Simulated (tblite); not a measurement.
C6H13N: relaxed scan

The run: relaxed scan of C6H13N, SMILES CC(C)N1CCC1. Method and program: GFN2-xTB relaxed scan under a harmonic restraint, gas phase (tblite 0.8.0).

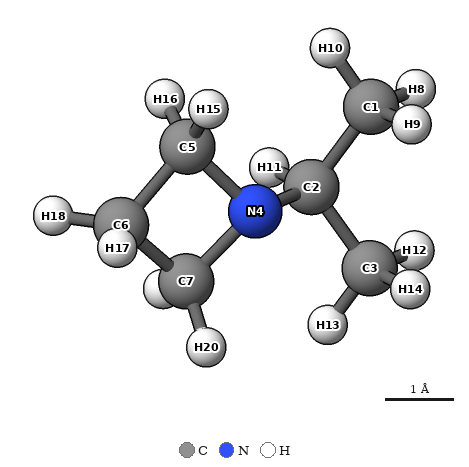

The structure as given in the input (ball-and-stick view, seen at a tilt; atoms are numbered from 1 in the order of the input). Bond lengths as drawn: C–C 1.53 Å, C–H 1.09 to 1.11 Å and C–N 1.45 to 1.46 Å.

## Input
```
{"job": {"xc": "GFN2-xTB", "basis": "xTB", "coordinate": [["t", [6, 1, 4, 3], 0.3333333333333333], ["t", [1, 4, 6, 3], 0.3333333333333333], ["t", [4, 6, 1, 3], 0.3333333333333333]], "kind": "drive"}, "charge": 0, "multiplicity": 1}
C     -1.605687    -1.387080    -0.010789
C     -0.897177    -0.092112    -0.400424
C     -1.804121     1.109468    -0.146779
N      0.303276     0.046340     0.393418
C      1.380144    -0.929613     0.220732
C      2.401280     0.207986     0.319891
C      1.215560     1.154222     0.106520
H     -2.533489    -1.490438    -0.567853
H     -1.830130    -1.373236     1.052459
H     -0.977522    -2.249128    -0.220582
H     -0.652010    -0.131532    -1.483899
H     -2.731572     1.004691    -0.704149
H     -1.317843     2.032084    -0.453443
H     -2.033254     1.175171     0.913507
H      1.405990    -1.692289     1.000779
H      1.381658    -1.415733    -0.764390
H      2.846121     0.297510     1.306892
H      3.179743     0.227966    -0.438405
H      1.149000     1.524761    -0.925519
H      1.114884     1.991640     0.799000
```

The first line tells a small driver script what to run in tblite; the rest is the geometry in Å.

Launch command:
```bash
OMP_NUM_THREADS=1 python <driver script> task.json out
```

## The program's output
```
point  coordinate     E/eV
  0     28.000     -609.05016
  1     19.200     -608.95147
  2     10.000     -608.85880
  3      0.400     -608.80568
  4     -9.100     -608.80313
  5    -18.300     -608.83788
  6    -26.700     -608.87007
  7    -33.900     -608.84125
```

## Results in brief

```csv
quantity,value
outcome,converged
hardware,"1 CPU thread, shared host"
wall time,1.3 s
peak memory,0.19 GiB
```

Hardware: one thread of Arm Neoverse V1. The machine was shared with other jobs.
